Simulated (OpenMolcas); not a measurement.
Excited-state calculation of InNH3Cl (part 1 of 4)

InNH3Cl, computed with CASSCF/ANO-RCC-VDZP, DKH2 (OpenMolcas 26.06).

The geometry comes from this level: PBE0-D4/def2-TZVP.

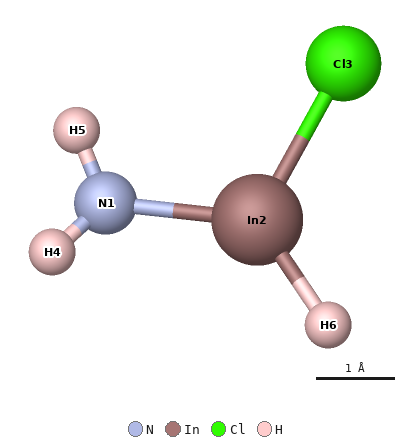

*The structure as given in the input (ball-and-stick view, seen at a tilt; atoms are numbered from 1 in the order of the input). Sticks mark near contacts.*

Bond lengths as drawn: Cl–In 2.34 Å, H–In 1.69 Å, H–N 1.01 Å and In–N 2.00 Å.

Input:
```
>>> EXPORT MOLCAS_PRINT=2

&GATEWAY
 Coord
 6
 bohr
 N     -1.92903243     0.35545748    -0.95261094
 In     1.49685206     0.28081330     0.61964120
 Cl     1.87234064    -3.34670497     3.11653632
 H     -2.30433204     1.43883747    -2.47213972
 H     -2.94457125    -1.25572301    -0.99550772
 H      3.88811150     2.40637725     0.59677551
 Basis=ANO-RCC-VDZP
 Group=NoSym
 RICD

&SEWARD

&RASSCF
 FileOrb=$CurrDir/step1.ScfOrb
 Spin=1
 Nactel=6 0 0
 Inactive=35
 Ras2=5
 CIRoot=5 5 1
 OrbListing=Nothing
 OrbAppear=Compact
```

Launch command:
```bash
export MOLCAS_MEM=1860
pymolcas step2.input > step2.log
```

Output:
```
--- Start Module: gateway ---

                                              &GATEWAY

                       available to each process: 1.9 GB of memory, 1 thread

++    Symmetry information:
      ---------------------

                    Character Table for C1

                             E
                    a        1  x, y, xy, Rz, z, xz, Ry, yz, Rx, I
--

++    Basis set information:
      ----------------------

      Basis set label: N.ANO-RCC...3S2P1D.

      Electronic valence basis set:
      ------------------
      Associated Effective Charge   7.000000 au
      Associated Actual Charge      7.000000 au
      Nuclear Model: Point charge

      Shell  nPrim  nBasis  Cartesian Spherical Contaminant
         s      14       3        X
         p       9       2        X
         d       4       1                 X

      Basis set label: IN.ANO-RCC...6S5P3D1F.

      Electronic valence basis set:
      ------------------
      Associated Effective Charge  49.000000 au
      Associated Actual Charge     49.000000 au
      Nuclear Model: Point charge

      Shell  nPrim  nBasis  Cartesian Spherical Contaminant
         s      22       6        X
         p      19       5        X
         d      13       3                 X
         f       5       1                 X

      Basis set label: CL.ANO-RCC...4S3P1D.

      Electronic valence basis set:
      ------------------
      Associated Effective Charge  17.000000 au
      Associated Actual Charge     17.000000 au
      Nuclear Model: Point charge

      Shell  nPrim  nBasis  Cartesian Spherical Contaminant
         s      17       4        X
         p      12       3        X
         d       5       1                 X

      Basis set label: H.ANO-RCC...2S1P.

      Electronic valence basis set:
      ------------------
      Associated Effective Charge   1.000000 au
      Associated Actual Charge      1.000000 au
      Nuclear Model: Point charge

      Shell  nPrim  nBasis  Cartesian Spherical Contaminant
         s       8       2        X
         p       4       1        X
--

++    Molecular structure info:
      -------------------------

                    ************************************************
                    **** Cartesian Coordinates / bohr, angstrom ****
                    ************************************************

     Center  Label                x              y              z                     x              y              z
        1      N1              -1.929032       0.355457      -0.952611             -1.020800       0.188100      -0.504100
        2      IN2              1.496852       0.280813       0.619641              0.792100       0.148600       0.327900
        3      CL3              1.872341      -3.346705       3.116536              0.990800      -1.771000       1.649200
        4      H4              -2.304332       1.438837      -2.472140             -1.219400       0.761400      -1.308200
        5      H5              -2.944571      -1.255723      -0.995508             -1.558200      -0.664500      -0.526800
        6      H6               3.888111       2.406377       0.596776              2.057500       1.273400       0.315800

                    ***************************************
                    *    InterNuclear Distances / bohr    *
                    ***************************************

               1 N1            2 IN2           3 CL3           4 H4            5 H5            6 H6
    1 N1       0.000000
    2 IN2      3.770177        0.000000
    3 CL3      6.686883        4.419770        0.000000
    4 H4       1.903557        5.034792        8.460456        0.000000
    5 H5       1.905010        4.969496        6.669614        3.138631        0.000000
    6 H6       6.359720        3.199479        6.596248        6.978591        7.914032        0.000000

                    *******************************************
                    *    InterNuclear Distances / angstrom    *
                    *******************************************

               1 N1            2 IN2           3 CL3           4 H4            5 H5            6 H6
    1 N1       0.000000
    2 IN2      1.995092        0.000000
    3 CL3      3.538546        2.338841        0.000000
    4 H4       1.007319        2.664297        4.477080        0.000000
    5 H5       1.008088        2.629744        3.529408        1.660892        0.000000
    6 H6       3.365419        1.693091        3.490584        3.692911        4.187925        0.000000

                    **************************************
                    *    Valence Bond Angles / degree    *
                    **************************************
                          Atom centers                 Phi
                      4 H4       1 N1       5 H5       110.99
--

            Nuclear Potential Energy            348.32821142 au

--- Stop Module: gateway /rc=_RC_ALL_IS_WELL_ ---
--- Module gateway spent 8 seconds ---

--- Start Module: seward ---

                                              &SEWARD

                       available to each process: 1.9 GB of memory, 1 thread

               SEWARD will generate:
                  Multipole Moment integrals up to order  2
                  Kinetic Energy integrals
                  Nuclear Attraction integrals (point charge)
                  One-Electron Hamiltonian integrals
                  Velocity integrals
                  Relativistic Douglas-Kroll-Hess integrals:
                    - Parametrization         : EXP
                    - DKH order of Hamiltonian: 2
                    - DKH order of Properties : 0
                         - multipole moment operators
                         - electric potential operators
                         - contact operators
                  Orbital angular momentum around (  1.2528  -0.4624   0.9823 )
                  Velocity quadrupole around (  1.2528  -0.4624   0.9823 )
                  Atomic mean-field integrals
                  RI decomposed two-electron repulsion integrals stored Cholesky style
                   - acCD auxiliary basis
                   - CD Threshold:   1.00E-04

                   Integrals are discarded if absolute value <: 1.00E-14
                   Integral cutoff threshold is set to       <: 1.00E-16

            Nuclear Potential Energy            348.32821142 au

      Basis set specifications :
      Symmetry species         a
      Basis functions           90

--- Stop Module: seward /rc=_RC_ALL_IS_WELL_ ---
--- Module seward spent 4 seconds ---

--- Start Module: rasscf ---

                                              &RASSCF

                       available to each process: 1.9 GB of memory, 1 thread

      Header of the ONEINT file:
      --------------------------

      OrdInt status: non-squared

      Cartesian coordinates in angstrom:
      -----------------------------------------------------
      No.  Label        X            Y            Z
      -----------------------------------------------------
       1   N1        -1.02080000   0.18810000  -0.50410000
       2   IN2        0.79210000   0.14860000   0.32790000
       3   CL3        0.99080000  -1.77100000   1.64920000
       4   H4        -1.21940000   0.76140000  -1.30820000
       5   H5        -1.55820000  -0.66450000  -0.52680000
       6   H6         2.05750000   1.27340000   0.31580000
      -----------------------------------------------------
      Nuclear repulsion energy =  348.32821142

++    Wave function specifications:
      -----------------------------

      Number of closed shell electrons          70
      Number of electrons in active shells       6
      Max number of holes in RAS1 space          0
      Max nr of electrons in RAS3 space          0
      Number of inactive orbitals               35
      Number of active orbitals                  5
      Number of secondary orbitals              50
      Spin quantum number                      0.0
      State symmetry                             1
--

++    Orbital specifications:
      -----------------------

      Symmetry species                           1
                                                 a
      Frozen orbitals                            0
      Inactive orbitals                         35
      Active orbitals                            5
      RAS1 orbitals                              0
      RAS2 orbitals                              5
      RAS3 orbitals                              0
      Secondary orbitals                        50
      Deleted orbitals                           0
      Number of basis functions                 90
--

++    CI expansion specifications:
      ----------------------------

      Number of CSFs                            50
      Number of spin combinations               55
      Number of determinants                   100
      Number of root(s) required                 5
      Root chosen for geometry opt.              5
      CI roots used                              1     2     3     4     5
      weights                                0.200 0.200 0.200 0.200 0.200
      highest root included in the CI            5
      max. size of the explicit Hamiltonian     50
--

++    Optimization specifications:
      ----------------------------

      RASSCF algorithm: LK RI/DF
      Maximum number of macro iterations       200
      Maximum number of SX iterations          100
      Threshold for RASSCF energy            1.000E-08
      Threshold for max MO rotation          1.000E-01
      Threshold for max BLB element          1.000E-04
      Level shift parameter                  5.000E-01
      Make Quasi-Newton update
--

      The MO-coefficients are taken from the file:
      step1.ScfOrb
      Title: SCF orbitals

      Total molecular charge    0.00

      ************************************************************************************************************************
      *                                            Wave function control section                                             *
      ************************************************************************************************************************

                                         RASSCF iterations: Energy and convergence statistics
                                         ----------------------------------------------------
```

Run time: the OpenMolcas run behind this (6 atoms in its input) needed 42 s on one thread of AMD EPYC 7R43 (Zen 3). The host was shared, so the time is rough.
